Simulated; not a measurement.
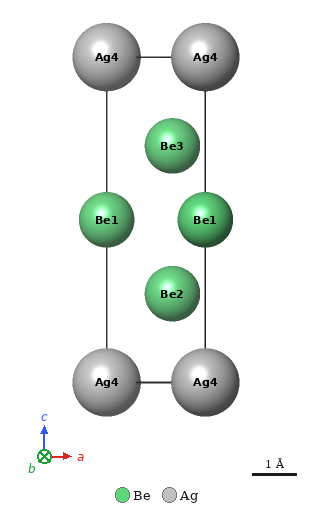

Solid Be$_{3}$Ag (a generated structure, set up in P-6m2), before the relaxation. A spheres-only model of the cell of the calculation, seen along the b axis.

Level of theory: DFT PBEsol, scalar-relativistic, plane waves, PAW.

Input
```yaml
crystal:
  lattice:
    - [2.6164358249, 0.0, 0.0]
    - [-1.3082179125, 2.2658998917, 0.0]
    - [0.0, 0.0, 7.4688063984]
  atoms:
    - { symbol: Be, position: [0.0, 0.0, 0.5] }
    - { symbol: Be, position: [0.6666666667, 0.3333333333, 0.272854268] }
    - { symbol: Be, position: [0.6666666667, 0.3333333333, 0.727145732] }
    - { symbol: Ag, position: [0.0, 0.0, 0.0] }
basis:
  ecutwfc: 420
kpoints:
  mp_grid: { grid: [18, 18, 6] }
hamiltonian:
  xc: pbesol
scf:
  occupations: { method: gaussian, width: 0.1 }
output:
  forces: true
  stress: true
  eigenvalues: true
relax:
  adjacent_minimum: "off"
  f_tol: 0.005
  max_steps: 80
  cell: { stress_tol: 0.05 }
```

### Where does the relaxation end?

Over 3 accepted moves (4 points after the start) the energy falls by 0.6 meV per atom. Largest force component: 0.029 eV/Å at the start, under 0.0001 eV/Å at the end. Pressure: −0.15 GPa at the start and 0.00 GPa at the end. The SCF was repeated once at an unchanged geometry on a basis and grid sized afresh for the cell, which shifted the energy by less than 0.05 meV per atom at most. The largest moves relative to the cell, 0.005 Å, are those of Be2 and Be3. Be2 goes along +c. Ag stays in place. The drawn cell changes at constant volume: a = b 2.616 → 2.606 Å (−0.4 %), c 7.469 → 7.526 Å (+0.8 %). Some distances before and after: Be2–Ag4 2.537 → 2.550 Å, Ag4–Ag4 2.616 → 2.606 Å. The space group stays P-6m2 (No. 187).

Final geometry:

```
Be Ag
1.0
     2.60597    0.00000    0.00000
    -1.30298    2.25683    0.00000
     0.00000    0.00000    7.52583
Be Ag
3 1
Direct
  0.00000 0.00000 0.50000
  0.66667 0.33333 0.27352
  0.66667 0.33333 0.72648
  0.00000 0.00000 0.00000
```

Cost: the PBEsol cell relaxation behind this (4 atoms in its input) took 57 s on one thread (processor not recorded). The program was a development build.
